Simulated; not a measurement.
# Calculations on C2H7BFN

**1. Relaxation**

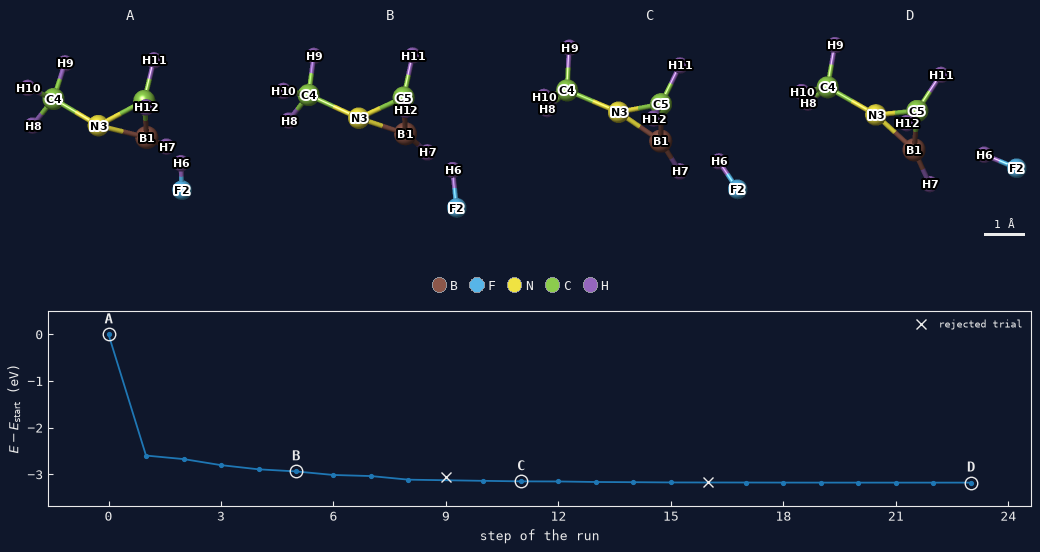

Frames of a relaxation of C2H7BFN (started from a transition state, displaced along its imaginary mode), marked on the history of the run. The picture is a ball-and-stick view, seen from a free direction.

The calculation used an electronic-structure code, RKS PBE0-D4/def2-TZVP.

The input:
```yaml
crystal:
  periodic: [false, false, false]
  atoms:
    - {symbol: B, position_ang: [-0.325736, -0.488820, -0.909313]}
    - {symbol: F, position_ang: [1.252173, -1.293414, -1.818575]}
    - {symbol: N, position_ang: [0.057861, -0.272994, 0.423865]}
    - {symbol: C, position_ang: [-0.727659, 0.027663, 1.563170]}
    - {symbol: C, position_ang: [0.612824, 0.698617, -0.527952]}
    - {symbol: H, position_ang: [1.280903, -0.591862, -1.655285]}
    - {symbol: H, position_ang: [-1.170202, -0.870196, -1.577566]}
    - {symbol: H, position_ang: [-1.235952, -0.879370, 1.887843]}
    - {symbol: H, position_ang: [-1.474997, 0.798582, 1.337770]}
    - {symbol: H, position_ang: [-0.089265, 0.382075, 2.364259]}
    - {symbol: H, position_ang: [0.105373, 1.655561, -0.649624]}
    - {symbol: H, position_ang: [1.714677, 0.834159, -0.438592]}
basis:
  gaussian: {orbitals: def2-TZVP}
hamiltonian: {xc: pbe0, dispersion: d4}
relax: {f_tol: 0.005, max_steps: 200}
```

Run as
```bash
dft run in.yaml --threads 4 --pin off --events-out ev --progress --plain --max-ram 9574MiB
```

Q: Describe the path.

A: F2 moves most after the best rigid fit: 1.55 Å. By element the largest moves are F 1.55 Å, H 1.08 Å, N 0.50 Å, B 0.45 Å, C 0.35 Å. Among the contacts that change: B1–F2 1.991 → 3.107 Å, B1–H6 1.774 → 2.235 Å, F2–H6 0.721 → 0.936 Å, B1–N3 1.404 → 1.333 Å. Bond angles that change, for instance: B1–N3–C4 130.2° → 157.9°, B1–C5–H12 135.0° → 122.1°, B1–C5–H11 111.1° → 122.1°. After 21 accepted moves (23 points after the start) the energy has fallen by 3.174 eV. The largest force component goes from 27 to 0.0043 eV/Å. The line search rejected the trial steps at points 9, 16 of the run, counted from 0. From step 0 to 5: F2 moves most (0.72 Å), energy −2.934 eV. From step 5 to 11: F2 moves most (0.70 Å), energy −0.213 eV. From step 11 to 23: F2 moves most (0.70 Å), energy −0.027 eV.

**2. Relaxation**

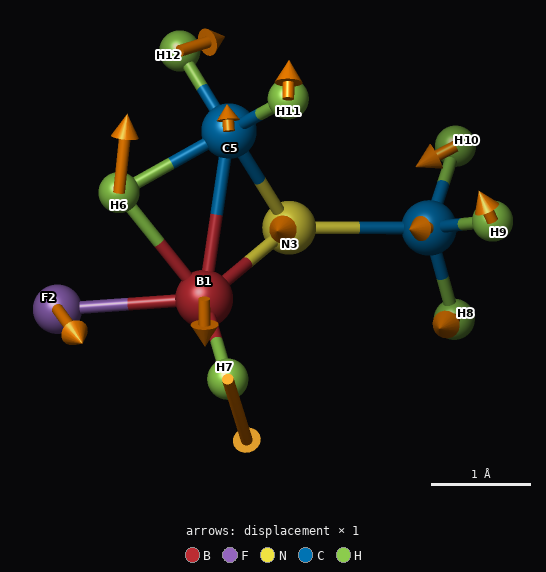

A relaxation of C₂H₇BFN (started from a transition state, displaced along its imaginary mode). The starting structure is drawn; orange arrows show the displacements, at their true length. The two geometries are superimposed by the best rigid fit.

Style: ball-and-stick. Shown at a tilt.

The calculation used RKS PBE0-D4/def2-TZVP. Set-up: force threshold 0.005 eV/Å; at most 200 steps.

Q: Which element moves most?

A: Hydrogen: up to 1.64 Å, against 0.77 Å for fluorine.

Q: What happened in the run?

A: The energy falls by 3.270 eV in 17 geometry steps. Largest force component: 2.8 eV/Å at the start, 0.0012 eV/Å at the end. An H atom moves most after the best rigid fit: 1.64 Å. By element the largest moves are H 1.64 Å, F 0.77 Å, B 0.53 Å, N 0.50 Å, C 0.33 Å. Some distances before and after: B–H 1.416 → 2.585 Å, B–C 1.726 → 2.495 Å, C–H 1.295 → 1.089 Å, B–F 1.530 → 1.341 Å. Bonds break, among them: B–H (1.42 → 2.59 Å). Bond angles that change, for instance: B–N–C 74.5° → 123.3°, H–C–H 92.0° → 108.7°, B–N–C 137.1° → 122.2°. Cost: 44 s on 4 threads of Arm Neoverse V2, on a shared host.

**3. Reaction**

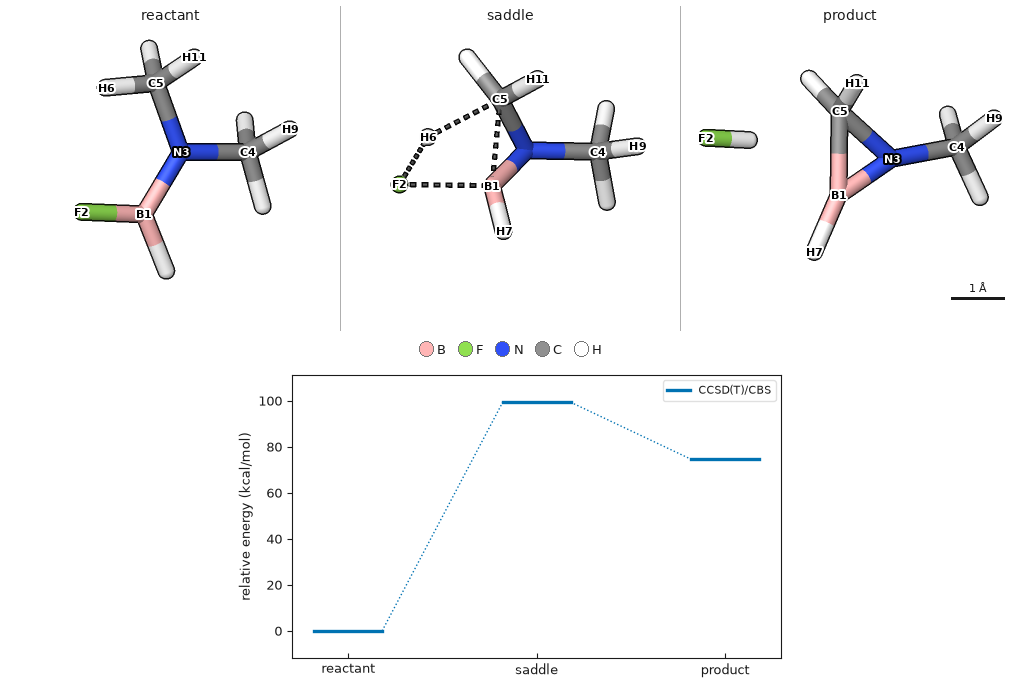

A reaction step of C2H7BFN, with its energy diagram. The picture is a stick view, seen at a tilt. Dashed sticks mark bonds that form or break.

Stationary points at PBE0-D4/def2-TZVP, single-point energies with CCSD(T)/CBS (def2-TZVPP where no basis is named). The energies are electronic, without zero-point or thermal terms, and both ends are the minima reached downhill from the saddle, with any fragments still in contact. CCSD(T)/CBS stands for a frozen-core estimate: MP2 correlation extrapolated from def2-TZVPP and def2-QZVPP, CCSD(T) minus MP2 from the smaller set.

**What happens, and what does it cost?**

Counted by bonded pieces, the reactant holds C₂H₇BFN and the product holds C₂H₆BN + HF. From the reactant over the saddle to the product, bonds form: B–C (2.49 → 1.64 → 1.59 Å), F–H (2.39 → 1.10 → 0.94 Å). Bonds break: B–F (1.34 → 1.76 → 3.11 Å), C–H (1.09 → 1.56 → 2.03 Å). The saddle has one imaginary mode, 983i cm⁻¹. With CCSD(T)/CBS the barrier is 99.4 kcal/mol from the reactant and 24.8 kcal/mol from the product, and the product lies 74.6 kcal/mol above the reactant. By Pauling bond orders of the changing bonds the saddle lies closer to the product, the higher end, as Hammond's postulate suggests.
